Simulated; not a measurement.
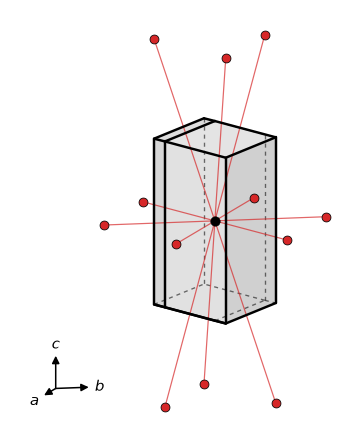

The Wigner–Seitz cell of the crystal's lattice, with lines to the lattice points that define its faces. Crystal: Th2CN, coordinates from a relaxation at fixed volume with the program, DFT LDA, scalar-relativistic, plane waves, PAW. All values are computed from the atomic coordinates in the standard setting (tolerance 0.002 Å).

a = 3.697 Å, b = 3.697 Å, c = 17.918 Å, α = 90.00°, β = 90.00°, γ = 120.00°; lattice centring R.

Describe the polyhedron.

A rhombic dodecahedron: 12 faces (12 with 4 edges), 24 edges, 14 vertices. Its volume is that of the primitive cell, 70.7 Å³.

Which lattice vectors do the faces bisect?

```tsv
example	length (Å)	faces	edges of each	area (Å²)
a + b	3.70	6	4	11.9
2/3 a + 1/3 b + 1/3 c	6.34	6	4	4.2
```

Cost: the LDA fixed-volume relaxation behind this (4 atoms in its input) needed 12 s on 4 threads (processor not recorded). The program was a development build.
